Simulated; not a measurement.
# KF in MgS: predicting the transmission of holes through a thicker layer

How it was computed: unnamed code, plane waves with PAW datasets, PBEsol. A layer of KF (rock salt 001) is set into MgS (rock salt 001), which serves as both leads, on a net of side 3.765 Å (strains of +1.8 and −1.8 % against typed lattice constants near PBE's; against this functional's own they differ, even in sign), with spacings from relaxations of each crystal; the joins are as laid, not relaxed. T is the transmission of one spin for holes 0.15 eV into the lead's valence band (from the first grid energy with a channel), at the zone centre across the current, summed over the channels open there; d is the cell's length less the lead's stretch. The valence offset, layer less lead, is −2.59 eV between the band edges, whatever their valley.

Runs in hand:

```
stack (planes)  d (Å)        T
  MgS 7 / KF 1   2.60   0.0306
  MgS 7 / KF 3   7.90  8.01e−5
  MgS 7 / KF 4  10.55  6.24e−6
```

Q: A further stack, MgS 7 / KF 6, has d = 15.85 Å. Fit T ∝ exp(−βd) to the rows shown and predict its T.

A: Take y = ln T: −3.49, −9.43 and −11.98. The means are d = 7.02 Å and y = −8.30; Σ(Δd Δy) = −35.28 and Σ(Δd)² = 32.77, so the slope is −1.076 Å⁻¹ (β = 1.076 Å⁻¹). At d = 15.85 Å, y = −8.30 − 1.076 × 8.83 = −17.81, or T = 1.84e−8.

**The withheld run.** The run gave T = 4.61e−8. The prediction is 0.4 times that, too low by a factor of 2.5. Step by step the slopes are 1.12, 0.96 and 0.93 Å⁻¹, falling with thickness. How much of this is a real bend and how much error of the rows wasn't traced.

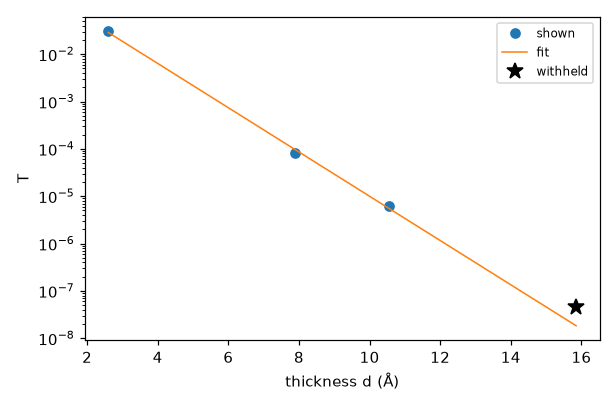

Fit and withheld run.

Caveats: The energy is tied to a grid of 0.07 eV, and to each cell's own Fermi level, so its depth in the band drifts by up to a step between stacks, which bends ln T. Semilocal functionals make gaps too small, often by an eV or more, which enters masses, offsets and β. No spin-orbit coupling. Series are chosen for lead steps under 40 meV (30 for wells), a barrier that blocks and a steady trend in the rows shown; the data set holds 236 series of this kind, and not all pass.

Wall times in the study that this comes from, which may hold more runs than are used here (PBEsol), all on 4 threads of Arm Neoverse V2, shared host:

| run | formula | atoms | k-mesh | cutoff | runs | wall time |
| --- | --- | --- | --- | --- | --- | --- |
| cell relaxation | KF | 4 | 6×6×4 | 420 eV | 1 | 3.3 s |
| SCF and bands | KF | 4 | 6×6×6 | 420 eV | 1 | 1.9 s |
| cell relaxation | MgS | 4 | 6×6×6 | 420 eV | 1 | 2.5 s |
| SCF and bands | MgS | 4 | 6×6×6 | 420 eV | 1 | 2 s |
| SCF and transmission | KMg7S7F | 16 | 6×6×1 | 420 eV | 1 | 7.5 s |
| SCF and transmission | K3Mg7S7F3 | 20 | 6×6×1 | 420 eV | 1 | 11 s |
| SCF and transmission | K4Mg7S7F4 | 22 | 6×6×1 | 420 eV | 1 | 14 s |
| SCF, transmission and DOS | K6Mg7S7F6 | 26 | 6×6×1 | 420 eV | 2 | 21 s each |
| align-bands (post-processing) | K6Mg7S7F6 | 26 | – | – | 1 | 0.07 s |
| relaxation of atoms | K6Mg7S7F6 | 26 | 6×6×1 | 420 eV | 1 | 44 s |

[Logs are printed without paths, hosts, clocks, repeated set-up lines and the standing remarks that a program may print on its own settings, such as how far it seeks lower states.]
